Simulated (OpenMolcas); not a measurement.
# A ladder of methods for GaHClOF (SMILES [OH][Ga]([F])[Cl])

GaHClOF: 5 atoms, total charge 0, spin state singlet. SMILES: `[OH][Ga]([F])[Cl]`. Geometry: relaxed at PBE0-D4/def2-TZVP. This is one conformer, not always the lowest.

Each level gives the HOMO–LUMO gap (eV). The values are calculated.

| level | kind | program | value (eV) | CPU time |
| --- | --- | --- | --- | --- |
| HF/def2-SVPD | Hartree–Fock | OpenMolcas | 14.03 | 38 s |
| PBE/def2-SVPD | GGA | OpenMolcas | 5.36 | 69 s |
| revPBE/def2-SVPD | GGA | OpenMolcas | 5.40 | 70 s |
| M06-L/def2-SVPD | meta-GGA | OpenMolcas | 6.10 | 73 s |
| TPSS/def2-SVPD | meta-GGA | OpenMolcas | 5.63 | 81 s |
| r2SCAN/def2-SVPD | meta-GGA | OpenMolcas | 6.12 | 77 s |
| BHLYP/def2-SVPD | global hybrid | OpenMolcas | 9.99 | 64 s |
| B2PLYP/def2-SVPD | double hybrid | OpenMolcas | 10.22 | 53 s |

All-electron rows without a relativistic Hamiltonian named are non-relativistic. The values span 5.36 to 14.03 eV. Orbital gaps aren't excitation energies, and those of double hybrids come from the SCF part alone; they tend to grow with the share of exact exchange. Times are those of the runs behind each value, whatever else they computed, on shared processors: orders of magnitude only.

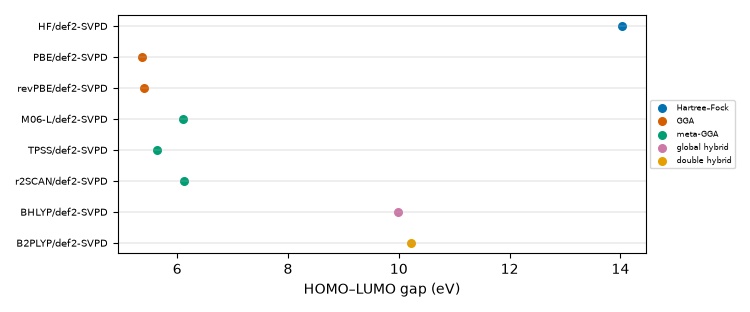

The values of the table, level by level.

Hardware for the timed runs behind this: one thread of AMD EPYC 7R43 (Zen 3). The hosts were shared with other jobs.
